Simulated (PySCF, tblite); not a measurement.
**C3H7Br2ClSi2: geometry, infrared bands and NMR shifts**

Aim: predict the infrared bands and NMR shifts of C3H7Br2ClSi2 (`ClC[Si@H]1C[SiH2]C1(Br)Br`).

Computed with tblite 0.8.0 and PySCF 2.14.0, with density-fitted response routines of our own, on a single molecule in the gas phase. Atoms count from 0, in the outputs and in this text.

## Step 1: Starting geometry

15 atoms, charge 0, multiplicity 1; geometry from: force field or distance geometry start.

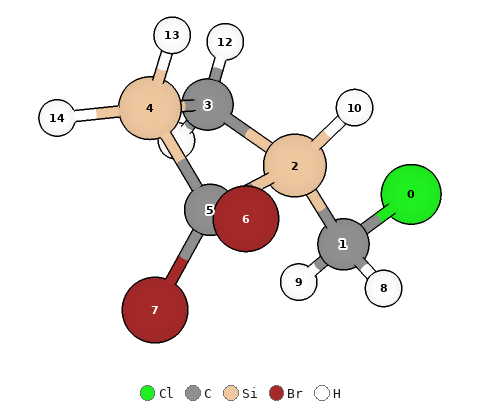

The starting geometry (chlorine green, carbon grey, silicon light orange, bromine red, hydrogen white), atoms numbered; sticks join atoms by distance.

## Step 2: Relaxing the molecule with GFN2-xTB

Job settings and geometry (Å):

```
{"job": {"kind": "relax", "xc": "GFN2-xTB", "basis": "xTB"}, "charge": 0, "multiplicity": 1}
Cl     3.335300     0.810200     0.107100
C      2.113000    -0.484100     0.213900
Si     0.492200     0.236400     0.563700
C     -0.268800     1.100700    -0.968800
Si    -1.932300     0.392000    -0.335800
C     -0.945700    -1.028000     0.488900
Br    -1.612900    -1.542100     2.212700
Br    -0.643000    -2.529600    -0.668600
H      2.449100    -1.165600     1.021900
H      2.153300    -1.041700    -0.714500
H      0.434400     1.108700     1.767400
H      0.052000     0.671900    -1.913800
H     -0.204200     2.183300    -0.958700
H     -2.595700     1.315700     0.610000
H     -2.831200    -0.020000    -1.447200
```

On the command line:

```console
> OMP_NUM_THREADS=1 python probes_run.py task.json out
```

One launch serves the whole session: the jobs run in the order shown.

Standard output:

```text
step      E/eV     max force
  0    -710.24558    2.606
  1    -710.41197    1.201
  2    -710.49181    0.654
  3    -710.54149    0.805
  4    -710.57761    0.558
  5    -710.60027    0.516
  6    -710.62347    0.400
  7    -710.63999    0.288
  8    -710.64789    0.259
  9    -710.65272    0.202
 10    -710.65749    0.202
 11    -710.66260    0.243
 12    -710.66829    0.214
 13    -710.67376    0.212
 14    -710.67911    0.187
 15    -710.68404    0.197
 16    -710.68717    0.136
 17    -710.68859    0.074
 18    -710.68943    0.078
 19    -710.69039    0.099
 20    -710.69160    0.117
 21    -710.69284    0.088
 22    -710.69394    0.099
 23    -710.69499    0.106
 24    -710.69603    0.087
 25    -710.69688    0.065
 26    -710.69747    0.065
 27    -710.69796    0.079
 28    -710.69859    0.089
 29    -710.69955    0.099
 30    -710.70088    0.101
 31    -710.70243    0.128
 32    -710.70400    0.118
 33    -710.70539    0.081
 34    -710.70652    0.075
 35    -710.70746    0.079
 36    -710.70828    0.092
 37    -710.70907    0.091
 38    -710.70997    0.082
 39    -710.71096    0.074
 40    -710.71195    0.077
 41    -710.71298    0.078
 42    -710.71426    0.090
 43    -710.71595    0.100
 44    -710.71786    0.130
 45    -710.71946    0.121
 46    -710.72055    0.081
 47    -710.72146    0.090
 48    -710.72254    0.098
 49    -710.72355    0.142
 50    -710.72439    0.108
 51    -710.72512    0.064
 52    -710.72581    0.073
 53    -710.72638    0.080
 54    -710.72729    0.080
 55    -710.72801    0.064
 56    -710.72859    0.054
 57    -710.72911    0.058
 58    -710.72968    0.060
 59    -710.73024    0.072
 60    -710.73083    0.060
 61    -710.73151    0.086
 62    -710.73234    0.121
 63    -710.73308    0.104
 64    -710.73279    0.105
 65    -710.73397    0.047
 66    -710.73429    0.040
 67    -710.73545    0.098
 68    -710.73619    0.118
 69    -710.73748    0.125
 70    -710.73895    0.106
 71    -710.74035    0.110
 72    -710.74124    0.100
 73    -710.74192    0.066
 74    -710.74248    0.060
 75    -710.74327    0.090
 76    -710.74404    0.100
 77    -710.74508    0.078
 78    -710.74571    0.053
 79    -710.74608    0.060
 80    -710.74641    0.056
 81    -710.74679    0.054
 82    -710.74719    0.051
 83    -710.74772    0.061
 84    -710.74835    0.067
 85    -710.74895    0.061
 86    -710.74948    0.055
 87    -710.74984    0.042
 88    -710.75007    0.042
 89    -710.75017    0.021
 90    -710.75022    0.019
 91    -710.75026    0.016
 92    -710.75032    0.018
 93    -710.75037    0.024
 94    -710.75043    0.025
 95    -710.75050    0.023
 96    -710.75058    0.022
 97    -710.75065    0.024
 98    -710.75071    0.026
 99    -710.75077    0.021
100    -710.75082    0.017
101    -710.75089    0.016
102    -710.75095    0.021
103    -710.75100    0.020
104    -710.75103    0.015
105    -710.75106    0.013
106    -710.75110    0.013
107    -710.75114    0.018
108    -710.75119    0.022
109    -710.75122    0.018
110    -710.75125    0.009
```

Relaxation path: (not every step is listed)

```
step  energy from step 0 (eV)  largest force (eV/Å)
   0                   0.0000                2.6064
   1                  -0.1664                1.2010
   2                  -0.2462                0.6540
   3                  -0.2959                0.8053
   4                  -0.3320                0.5576
   5                  -0.3547                0.5161
   6                  -0.3779                0.4002
   7                  -0.3944                0.2876
   8                  -0.4023                0.2592
  17                  -0.4430                0.0736
  26                  -0.4519                0.0654
  35                  -0.4619                0.0792
  44                  -0.4723                0.1304
  53                  -0.4808                0.0797
  62                  -0.4868                0.1206
  71                  -0.4948                0.1101
  80                  -0.5008                0.0558
  89                  -0.5046                0.0215
  98                  -0.5051                0.0265
 105                  -0.5055                0.0135
 106                  -0.5055                0.0134
 107                  -0.5056                0.0185
 108                  -0.5056                0.0217
 109                  -0.5056                0.0177
 110                  -0.5057                0.0087
```

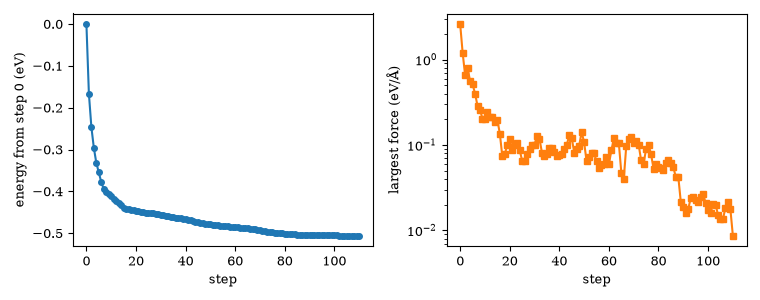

Energy and largest force along the relaxation.

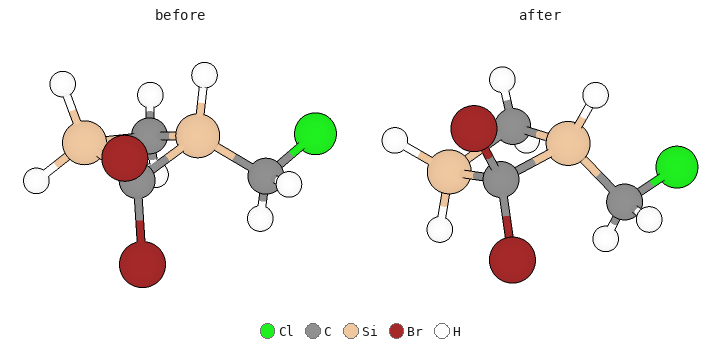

The geometry before (left) and after (right).

Close pairs (by a distance rule), those that changed most:

| bond | before (Å) | after (Å) | change (Å) |
| --- | --- | --- | --- |
| C1–Si2 | 1.808 | 1.903 | +0.095 |
| C5–Br6 | 1.919 | 1.973 | +0.055 |
| C5–Br7 | 1.920 | 1.972 | +0.052 |
| Si4–C5 | 1.916 | 1.947 | +0.031 |
| Si2–C5 | 1.916 | 1.944 | +0.028 |
| Si4–H14 | 1.488 | 1.459 | -0.028 |
| Si2–H10 | 1.488 | 1.460 | -0.028 |
| Si4–H13 | 1.479 | 1.457 | -0.022 |

The end geometry stands in the next job.

## Step 3: Infrared spectrum with GFN2-xTB

Job settings and geometry (Å):

```
{"job": {"kind": "ir", "xc": "GFN2-xTB", "basis": "xTB"}, "charge": 0, "multiplicity": 1}
Cl     3.371783     0.545500    -0.378608
C      2.060561    -0.640955    -0.133720
Si     0.619859     0.287474     0.693192
C     -0.358961     1.397684    -0.528140
Si    -1.837209     0.185617    -0.725284
C     -0.981073    -0.816009     0.707712
Br    -1.952363    -0.582904     2.409611
Br    -0.733634    -2.748177     0.403768
H      2.468094    -1.442513     0.477634
H      1.810493    -1.045789    -1.111894
H      1.003018     0.802507     2.004294
H      0.163468     1.636201    -1.449894
H     -0.652589     2.347149    -0.089100
H     -3.154353     0.676842    -0.342879
H     -1.831507    -0.594637    -1.958604
```

Standard output:

```text
mode    cm-1     km/mol
  1      26.5      1.87
  2      42.1      2.49
  3      53.1      2.72
  4     112.8      1.15
  5     123.3      1.20
  6     127.2      0.32
  7     145.2      4.30
  8     195.9      2.45
  9     222.1      6.19
 10     246.6      1.23
 11     382.1      6.19
 12     438.7     23.67
 13     462.3      2.35
 14     522.4     19.54
 15     570.0      7.35
 16     601.5      9.02
 17     615.8     81.03
 18     646.7     88.63
 19     682.6     80.16
 20     686.7     28.05
 21     709.1     75.17
 22     733.9     80.52
 23     741.4    177.99
 24     757.5    247.62
 25     779.3    180.92
 26     815.1     40.64
 27     924.2      7.51
 28    1076.2      7.62
 29    1081.5     78.81
 30    1182.0      3.33
 31    1418.7      5.45
 32    1439.6      7.40
 33    2305.4     29.75
 34    2310.9    408.51
 35    2332.4    202.88
 36    2991.4      6.64
 37    2997.1      2.51
 38    3018.0     12.07
 39    3026.9      1.06
```

Which atoms move in the most intense modes:

| cm⁻¹ | km/mol | atoms |
| --- | --- | --- |
| 616 | 81.0 | H14 24 %, H13 22 %, H10 17 %, C3 11 % |
| 647 | 88.6 | C1 29 %, H10 20 %, C3 14 % |
| 734 | 80.5 | C5 46 %, C1 11 % |
| 741 | 178.0 | H13 45 %, H14 42 % |
| 758 | 247.6 | C1 27 %, C3 15 %, Si2 12 %, H9 12 % |
| 779 | 180.9 | C5 35 %, Si2 18 %, C1 17 % |
| 2311 | 408.5 | H14 55 %, H10 41 % |
| 2332 | 202.9 | H13 95 % |

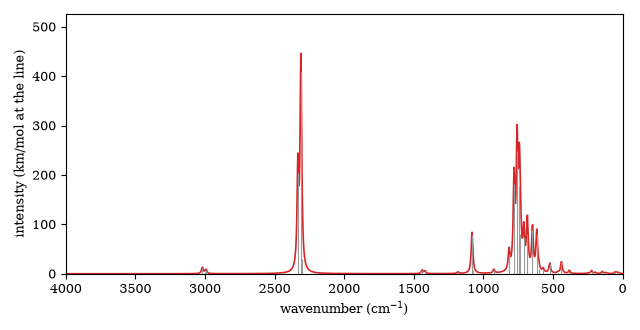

The infrared spectrum from these modes, unscaled. Lines are broadened to a width of 14 cm⁻¹ (Lorentzian).

## Step 4: Shielding tensors: PBE0/pcSseg-1

The job, as its differences from that of step 3:

```diff
@@ -1,2 +1,2 @@
-{"job": {"kind": "ir", "xc": "GFN2-xTB", "basis": "xTB"}, "charge": 0, "multiplicity": 1}
+{"job": {"kind": "nmr", "xc": "PBE0", "basis": "pcSseg-1"}, "charge": 0, "multiplicity": 1}
 Cl     3.371783     0.545500    -0.378608
```

Level: GIAO PBE0/pcSseg-1 NMR shielding, non-relativistic, gas phase.

Standard output:

```text
coarse grid: 66648 points
cycle   1  E = -6304.2292873546  dE = -1.754e+00  |g| = 1.029e+00  |ddm| = 3.921e+00
cycle   2  E = -6304.2158125619  dE =  1.347e-02  |g| = 6.571e-01  |ddm| = 8.829e-01
cycle   3  E = -6304.2645776594  dE = -4.877e-02  |g| = 3.004e-01  |ddm| = 7.626e-01
cycle   4  E = -6304.2871118316  dE = -2.253e-02  |g| = 9.245e-02  |ddm| = 3.373e-01
cycle   5  E = -6304.2887194635  dE = -1.608e-03  |g| = 2.499e-02  |ddm| = 9.417e-02
cycle   6  E = -6304.2888910336  dE = -1.716e-04  |g| = 4.205e-03  |ddm| = 3.009e-02
cycle   7  E = -6304.2888954949  dE = -4.461e-06  |g| = 1.069e-03  |ddm| = 5.825e-03
final grid: 132976 points
cycle   8  E = -6304.2889058350  dE =  4.563e-08  |g| = 1.289e-03  |ddm| = 2.930e-03
cycle   9  E = -6304.2889055314  dE =  3.036e-07  |g| = 1.726e-03  |ddm| = 2.876e-03
cycle  10  E = -6304.2889061982  dE = -6.668e-07  |g| = 2.014e-04  |ddm| = 1.660e-03
cycle  11  E = -6304.2889062087  dE = -1.045e-08  |g| = 4.570e-05  |ddm| = 2.477e-04
cycle  12  E = -6304.2889062092  dE = -5.202e-10  |g| = 9.966e-06  |ddm| = 4.724e-05
converged SCF energy = -6304.2889062092

GIAO shielding tensors (ppm)
atom      isotropic    diamagn.    paramagn.     s11        s22        s33       span
  0 Cl     962.810    1144.598    -181.789    844.715    934.139   1109.575    264.859
  1 C      154.599     251.504     -96.904    134.013    139.201    190.584     56.571
  2 Si     338.458     878.005    -539.547    309.658    335.253    370.464     60.806
  3 C      190.515     256.949     -66.434    168.757    196.486    206.302     37.545
  4 Si     344.752     878.865    -534.114    299.025    331.988    403.243    104.218
  5 C      109.418     253.382    -143.964     74.878    116.070    137.306     62.428
  6 Br    1866.500    3121.074   -1254.574   1252.361   1556.840   2790.299   1537.938
  7 Br    1905.592    3121.087   -1215.495   1216.457   1713.448   2786.870   1570.413
  8 H       28.103      28.581      -0.478     21.000     29.178     34.132     13.132
  9 H       28.434      30.158      -1.724     22.272     28.742     34.288     12.016
 10 H       26.535      27.809      -1.274     22.369     26.650     30.586      8.218
 11 H       30.897      30.152       0.746     25.958     28.325     38.409     12.450
 12 H       30.595      29.396       1.199     26.181     27.438     38.167     11.986
 13 H       26.526      28.565      -2.039     22.617     25.303     31.657      9.040
 14 H       26.491      28.629      -2.137     23.227     25.015     31.233      8.006
```

It took 68 s on 1 thread of Arm Neoverse V1, shared host; peak memory 1.1 GiB.

The references, computed at this level on geometries of the same kind, shield at (ppm): ¹H TMS 31.72, ¹³C TMS 186.9, ²⁹Si TMS 349.2, ³⁵Cl HCl 950, ⁷⁹Br HBr 2622. Their shielding less the atom's gives the shift. The references are single molecules in the gas phase.

```
atoms                                                environment  σ (ppm)  δ (ppm)  δ scaled to CDCl3
   C5       fully substituted sp3 carbon bonded to 2 Br and 2 Si    109.4     77.5               44.0
   C1                                sp3 CH2 bonded to Cl and Si    154.6     32.3               29.6
   C3                                     sp3 CH2 bonded to 2 Si    190.5     -3.6               -5.4
  H14  hydrogen on a silicon bonded to 2 C, in a 4-membered ring    26.49     5.23                  –
  H13  hydrogen on a silicon bonded to 2 C, in a 4-membered ring    26.53     5.19                  –
  H10  hydrogen on a silicon bonded to 3 C, in a 4-membered ring    26.54     5.18                  –
   H8                 hydrogen on an sp3 CH2 bonded to Cl and Si    28.10     3.61               3.51
   H9                 hydrogen on an sp3 CH2 bonded to Cl and Si    28.43     3.28               3.20
  H12                      hydrogen on an sp3 CH2 bonded to 2 Si    30.60     1.12               1.16
  H11                      hydrogen on an sp3 CH2 bonded to 2 Si    30.90     0.82               0.88
  Cl0                                       chlorine bonded to C      963      -13                  –
  Si2             silicon bonded to 3 C, H, in a 4-membered ring    338.5     10.7                  –
  Si4           silicon bonded to 2 C, 2 H, in a 4-membered ring    344.8      4.4                  –
  Br6                                        bromine bonded to C     1867      756                  –
  Br7                                        bromine bonded to C     1906      716                  –
```

The scaled column applies a straight-line fit of computed shieldings to shifts measured in CDCl3, with any fitted terms for Cl, Br or S neighbours (root-mean-square error 0.16 ppm for H, 1.9 ppm for C).

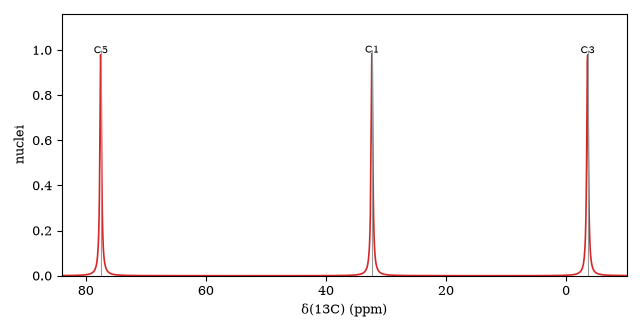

¹³C lines at the computed shifts, without couplings. Lines are broadened to a width of 0.32 ppm (Lorentzian).

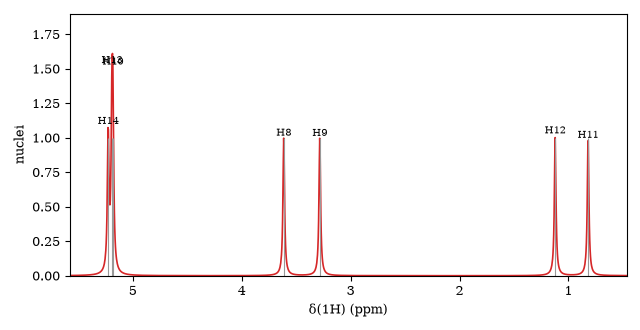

¹H lines at the computed shifts, without couplings. Lines are broadened to a width of 0.02 ppm (Lorentzian).

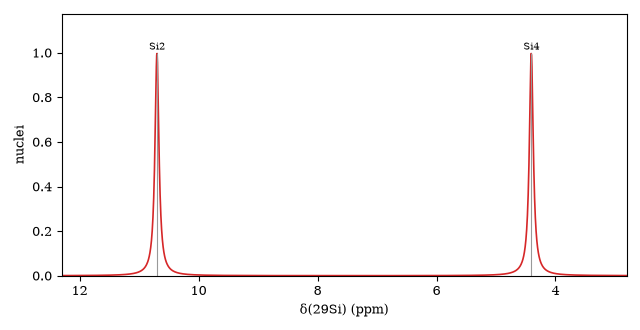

²⁹Si lines at the computed shifts, without couplings. Lines are broadened to a width of 0.08 ppm (Lorentzian).

Charges from the same density, by scheme (e):

```csv
atoms,Mulliken,IAO,Hirshfeld,ESP fit
Cl0,-0.17,-0.10,-0.06,-0.13
C1,-0.50,-0.53,-0.13,-0.46
Si2,1.00,0.93,0.34,0.84
C3,-0.83,-0.83,-0.25,-0.92
Si4,0.76,0.78,0.34,0.81
C5,-0.78,-0.59,-0.14,-0.76
Br6,-0.06,-0.03,-0.04,0.04
Br7,-0.06,-0.04,-0.05,0.02
```

Hirshfeld charges:

Cl0 -0.06; C1 -0.13; Si2 0.34; C3 -0.25; Si4 0.34; C5 -0.14; Br6 -0.04; Br7 -0.05; H8 0.05; H9 0.05; H10 -0.06; H11 0.04; H12 0.04; H13 -0.06; H14 -0.07

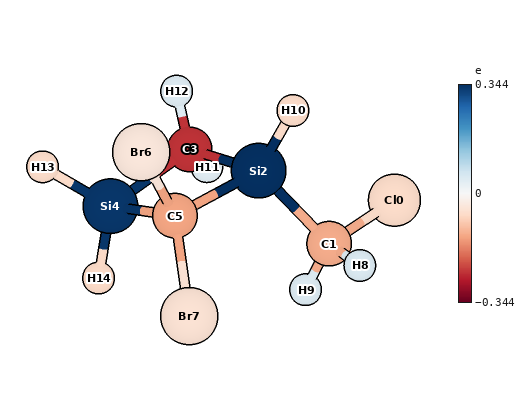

Hirshfeld charges, as colours on the atoms.

Mayer bond orders: Cl0–C1 0.95, C1–Si2 0.87, Si2–C3 0.92, C3–Si4 0.91, Si4–C5 0.73, C5–Br6 0.99, C5–Br7 0.98, C5–Si2 0.69.

Ring of atoms Si2, C3, Si4, C5: NICS(0) -2.4, NICS(1) -1.8, NICS(1)zz 3.9 ppm (means of both faces).

## Step 5: Summary of results

```
                                 quantity                                         value
strongest single infrared mode (GFN2-xTB)                         2311 cm⁻¹, 409 km/mol
             zero-point energy (GFN2-xTB)                                 53.7 kcal/mol
   ¹³C shifts against TMS (PBE0/pcSseg-1)                          77.5, 32.3, -3.6 ppm
    ¹H shifts against TMS (PBE0/pcSseg-1)  5.23, 5.19, 5.18, 3.61, 3.28, 1.12, 0.82 ppm
  ³⁵Cl shifts against HCl (PBE0/pcSseg-1)                                       -13 ppm
  ²⁹Si shifts against TMS (PBE0/pcSseg-1)                                 10.7, 4.4 ppm
  ⁷⁹Br shifts against HBr (PBE0/pcSseg-1)                                  756, 716 ppm
```

What this shows: The optimisation took 110 steps and gained 0.506 eV; among the close pairs (by a distance rule), C1–Si2 changed most, from 1.808 to 1.903 Å. No mode is imaginary among the 39: a minimum at this level. The strongest single mode, at 2311 cm⁻¹, moves mainly H14 and H10. GFN2-xTB is a fitted tight-binding method: band positions and strengths are rough. Its intensities can rank the bands wrongly. C5 stands next to heavy halogen, whose spin-orbit shielding this run leaves out, so the computed shift lies too far downfield, most of all for carbon beside Br or I. Spin-orbit coupling is left out, which matters for shieldings and couplings at and beside the heavy atoms.
